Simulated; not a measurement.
# CH7NSi: molecular dynamics, part 2 of 2

The plan is to follow the molecule's vibrations and see whether its bonds hold. The start is relaxed first. Runs: 40 steps of 2.5 fs under a Langevin thermostat at 700 K; 250 steps of 0.5 fs at constant energy, with velocities drawn for 1000 K. SMILES of the start: C[SiH2]N.

RKS CAM-B3LYP/STO-3G. Earlier steps stand in the parts before.

### Step 7. The output, continued: dynamics from the start

The log, continued, shortened:

```text
md step   173: t =    86.50 fs  T =   476.5 K  F+E_penalty+E_count = -10392.54376670 eV  E_kin = 0.492717 eV  conserved = -10392.05104949 eV  (25 SCF iters)
[...]
md step   192: t =    96.00 fs  T =   418.6 K  F+E_penalty+E_count = -10392.48497474 eV  E_kin = 0.432868 eV  conserved = -10392.05210715 eV  (26 SCF iters)
[...]
md step   211: t =   105.50 fs  T =   560.7 K  F+E_penalty+E_count = -10392.63303564 eV  E_kin = 0.579817 eV  conserved = -10392.05321828 eV  (24 SCF iters)
[...]
md step   230: t =   115.00 fs  T =   706.2 K  F+E_penalty+E_count = -10392.78652675 eV  E_kin = 0.730315 eV  conserved = -10392.05621144 eV  (23 SCF iters)
[...]
md step   249: t =   124.50 fs  T =   498.2 K  F+E_penalty+E_count = -10392.56736793 eV  E_kin = 0.515130 eV  conserved = -10392.05223763 eV  (24 SCF iters)
[...]
Atom 0 at    -0.067772    -0.023008     0.069503 Å, force    -1.315301     1.926602     1.307259 eV/Å
Atom 1 at     0.330689    -0.266656     1.789848 Å, force    -1.413723    -1.963636    -2.564939 eV/Å
Atom 2 at    -0.547519    -0.372636     2.290341 Å, force    -0.981757    -0.354775     0.988347 eV/Å
Atom 3 at     0.844986     0.406863     2.306165 Å, force     1.552242     2.042093     0.794381 eV/Å
Atom 4 at     1.180105     0.242016    -0.542005 Å, force     0.423556     0.442527    -0.586245 eV/Å
Atom 5 at    -1.174383     1.087350    -0.121515 Å, force     2.155806    -1.525162     0.216623 eV/Å
Atom 6 at    -0.890143    -1.508449    -0.647596 Å, force     1.589301    -0.280885    -0.920373 eV/Å
Atom 7 at    -1.893559    -1.460395    -0.352317 Å, force    -2.165113    -0.209367     0.452559 eV/Å
Atom 8 at    -0.863509    -1.426755    -1.747915 Å, force    -0.000523    -0.250766     0.419584 eV/Å
Atom 9 at    -0.491864    -2.479409    -0.337938 Å, force     0.155513     0.173367    -0.107197 eV/Å
Dipole moment:    -0.131385     0.207977     0.006854 e Å
```

Run time: 4.7 min. Hardware: 1 thread of Arm Neoverse V2, shared host; peak memory 0.085 GiB.

### Step 8. Frames and traces

The trajectory, every 13 steps (energies from step 0):

```csv
time (fs),T (K),potential energy change (meV/atom),total energy change (meV/atom)
0.0,1000,0.0,0.00
6.5,425,60.1,0.59
13.0,558,46.1,0.39
19.5,612,40.5,0.40
26.0,634,38.2,0.41
32.5,434,58.9,0.41
39.0,460,56.4,0.56
45.5,589,42.9,0.44
52.0,388,63.8,0.51
58.5,419,60.8,0.74
65.0,527,49.3,0.40
71.5,386,64.3,0.79
78.0,456,56.7,0.45
84.5,369,66.0,0.75
91.0,403,62.2,0.50
97.5,352,67.5,0.57
104.0,396,63.3,0.77
110.5,403,62.3,0.57
117.0,366,66.5,0.96
123.5,460,56.2,0.41
125.0,501,52.2,0.63
```

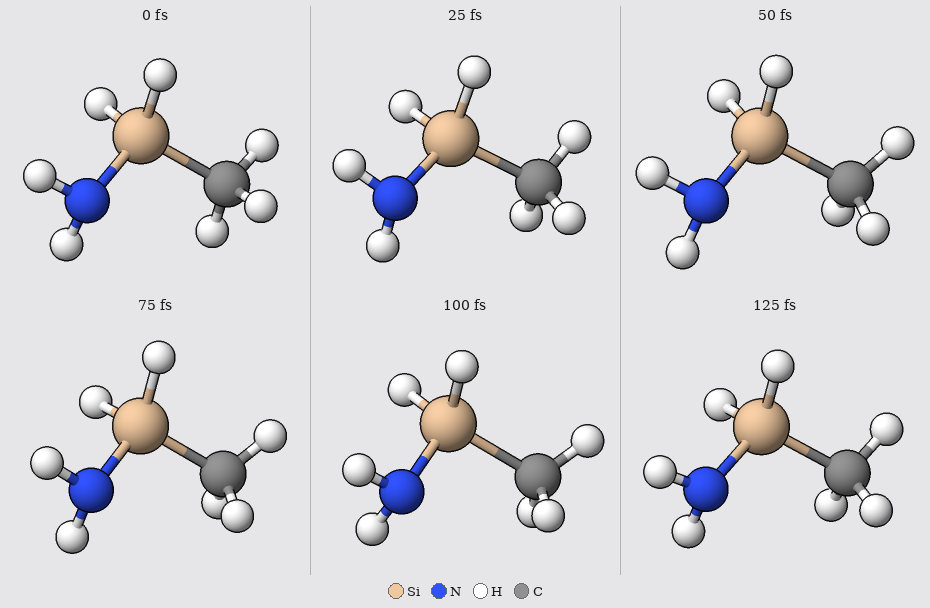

The system at six times, viewed from a chosen angle. Sticks join atoms within a bonding distance in each frame.

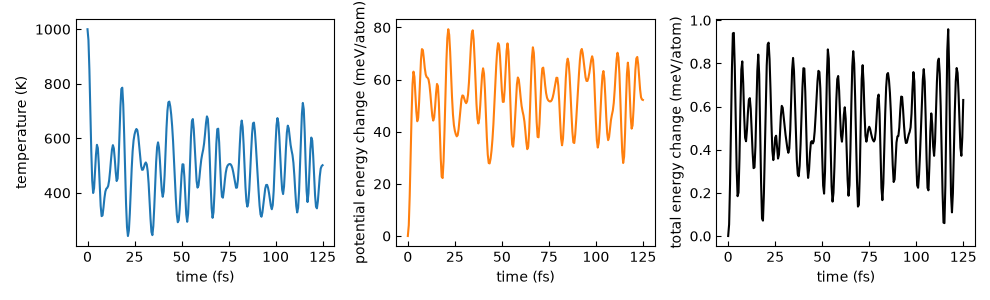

Traces against time; each panel has its own scale.

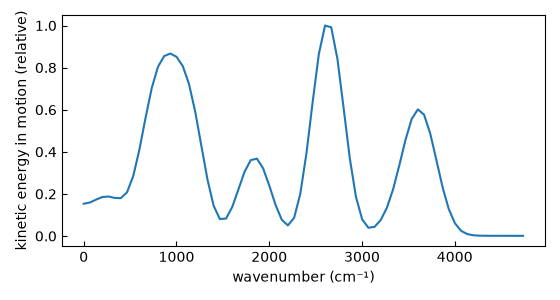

Power spectrum of the mass-weighted velocities; a run of 125 fs resolves no finer than about 530 cm⁻¹.

Maxima of the velocity power spectrum (cm⁻¹, relative height; resolution about 530 cm⁻¹): 930 (87), 1870 (37), 2600 (100), 3600 (60).

### Step 9. Positions and forces

Extended XYZ, with forces in eV/Å:

```xyz
10
time_fs=15.5 T=443 dE=0.5832
Si   -0.047   -0.013    0.074    0.434   -3.992    1.946
N     0.323   -0.253    1.819    1.375    0.503   -1.572
H    -0.413   -0.436    2.469   -2.431   -1.208    0.704
H     0.720    0.570    2.304    0.897    0.635   -0.650
H     1.144    0.360   -0.530    1.444    0.070   -0.686
H    -0.878    0.992   -0.175   -2.487    2.990   -0.508
C    -0.935   -1.543   -0.697   -0.327    1.120    1.685
H    -1.973   -1.569   -0.280    0.819   -0.026   -0.526
H    -0.991   -1.471   -1.770   -0.148    0.316   -0.731
H    -0.481   -2.498   -0.479    0.424   -0.407    0.338
10
time_fs=31.0 T=511 dE=0.5096
Si   -0.078   -0.057    0.103    0.724    1.925   -1.355
N     0.354   -0.236    1.745   -1.263    0.325    5.129
H    -0.534   -0.431    2.357    1.365   -0.433   -1.416
H     0.609    0.676    2.269    0.363   -0.953   -1.590
H     1.169    0.078   -0.645   -0.480    0.395    0.288
H    -0.924    1.116    0.039    0.080    0.062   -0.617
C    -0.907   -1.471   -0.665    1.288   -1.951   -1.633
H    -1.965   -1.529   -0.516   -0.976   -0.059    0.114
H    -0.692   -1.390   -1.773   -0.579   -0.176    1.283
H    -0.445   -2.440   -0.346   -0.522    0.864   -0.203
10
time_fs=47.0 T=374 dE=0.6533
Si   -0.079   -0.008    0.081   -0.608    1.728   -1.395
N     0.366   -0.287    1.817   -1.042    1.095    1.393
H    -0.398   -0.521    2.577    0.840    0.111   -2.271
H     0.673    0.662    2.209    0.188   -0.709   -0.502
H     1.205    0.302   -0.635   -1.030   -0.578    0.924
H    -0.935    1.268   -0.349    1.240   -2.268    1.280
C    -0.920   -1.534   -0.687    0.240    1.057    1.053
H    -1.995   -1.502   -0.567   -0.501    0.128    0.147
H    -0.730   -1.598   -1.739    0.322    0.025   -0.907
H    -0.581   -2.446   -0.225    0.351   -0.590    0.278
10
time_fs=62.5 T=616 dE=0.4021
Si   -0.064    0.010    0.077   -1.335    0.375    0.485
N     0.337   -0.290    1.759   -0.087   -1.957   -2.488
H    -0.533   -0.471    2.216   -1.704   -0.525    1.691
H     0.796    0.427    2.268    1.225    2.000    1.087
H     1.194    0.310   -0.506    0.261    0.347   -0.708
H    -1.073    1.143    0.035    1.203   -1.016   -0.389
C    -0.904   -1.546   -0.642   -1.541    0.781    0.294
H    -2.039   -1.452   -0.550    1.732   -0.165    0.028
H    -0.715   -1.658   -1.720    0.224   -0.107    0.322
H    -0.602   -2.457   -0.100    0.020    0.266   -0.322
10
time_fs=78.0 T=456 dE=0.5670
Si   -0.070    0.011    0.064    0.376   -1.557    1.035
N     0.280   -0.350    1.737    1.826    0.712   -0.890
H    -0.553   -0.472    2.334    0.042    0.478    0.438
H     0.969    0.370    2.083   -0.953   -0.619    0.810
H     1.000    0.378   -0.745    1.655    0.045   -0.278
H    -0.899    1.051   -0.113   -2.207    2.553   -0.167
C    -0.865   -1.481   -0.568    1.764   -1.366   -1.312
H    -1.907   -1.467   -0.498   -2.266    0.056    0.187
H    -0.599   -1.636   -1.625   -0.182   -0.146    0.331
H    -0.498   -2.335    0.005   -0.053   -0.157   -0.155
10
time_fs=94.0 T=390 dE=0.6354
Si   -0.087    0.074    0.048    2.350   -3.121    1.125
N     0.317   -0.379    1.765   -0.672    1.326    0.231
H    -0.632   -0.357    2.305    2.050    0.425    0.037
H     1.077    0.301    2.227   -2.584   -1.308   -0.856
H     1.320    0.199   -0.367   -1.036    0.409   -0.651
H    -0.910    1.200   -0.184   -0.404    0.741   -0.178
C    -0.882   -1.569   -0.599   -0.432    1.030    0.663
H    -1.982   -1.548   -0.432    0.660   -0.040   -0.224
H    -0.698   -1.800   -1.649    0.009    0.280   -0.230
H    -0.490   -2.418   -0.025    0.059    0.258    0.082
10
time_fs=109.5 T=510 dE=0.5105
Si   -0.058    0.003    0.079   -2.246    2.897   -1.672
N     0.277   -0.331    1.741    0.526   -0.776   -0.813
H    -0.560   -0.356    2.345   -0.009    0.309    0.303
H     0.936    0.383    2.036    0.597    0.809    1.481
H     1.075    0.386   -0.771   -0.057   -0.525    0.882
H    -0.971    1.293   -0.054    1.312   -2.306    0.231
C    -0.881   -1.507   -0.601   -1.008   -0.489    0.217
H    -1.986   -1.585   -0.404    1.255    0.235   -0.340
H    -0.679   -1.611   -1.663   -0.307    0.026   -0.396
H    -0.408   -2.369   -0.127   -0.063   -0.180    0.108
10
time_fs=125.0 T=501 dE=0.5219
Si   -0.068   -0.023    0.070   -1.315    1.927    1.307
N     0.331   -0.267    1.790   -1.414   -1.964   -2.565
H    -0.547   -0.373    2.290   -0.982   -0.355    0.988
H     0.845    0.407    2.306    1.552    2.042    0.794
H     1.180    0.242   -0.542    0.424    0.443   -0.586
H    -1.174    1.087   -0.121    2.156   -1.525    0.217
C    -0.890   -1.508   -0.648    1.589   -0.281   -0.920
H    -1.894   -1.460   -0.352   -2.165   -0.209    0.453
H    -0.864   -1.427   -1.748   -0.001   -0.251    0.420
H    -0.492   -2.479   -0.338    0.155    0.173   -0.107
```

Reading of run 2. The temperature starts at 1000 K and averages 490 K in the second half, where it ranges from 308 to 730 K; a mean near half the start is what vibrations about a minimum give, since they share energy equally between motion and strain. The total energy strays from its start by at most 0.96 meV/atom, 1.9 % of the mean kinetic energy, which is good for a step of 0.5 fs. No bond forms or breaks.

### Step 10. Summary of results

This closing draws on all 2 parts.

| quantity | value |
| --- | --- |
| relaxation of the start | 12 moves, 0.399 eV lower |
| run 1: length | 40 steps of 2.5 fs |
| run 1: temperature, first and last step | 630 and 2923 K |
| run 1: temperature, second half | mean 33454 K, from 1919 to 145405 K |
| run 1: potential energy, second half | +1212 meV/atom from this run's first step |
| run 1: bonds formed or broken | 1 |
| run 2: length | 250 steps of 0.5 fs |
| run 2: temperature, first and last step | 1000 and 501 K |
| run 2: temperature, second half | mean 490 K, from 308 to 730 K |
| run 2: potential energy, second half | +53 meV/atom from this run's first step |
| run 2: largest change of the total energy | 0.96 meV/atom |
| run 2: bonds formed or broken | 0 |

In words: Mean temperatures of the second halves: none that means anything (unstable run), 490 K. Bonds changed in run 1 (an artefact of the unstable or too long step). Averages from a run of 125 fs with 10 atoms are rough. The nuclei move classically, without zero-point motion, which matters most for hydrogen. The basis is very small, so the numbers are rough.
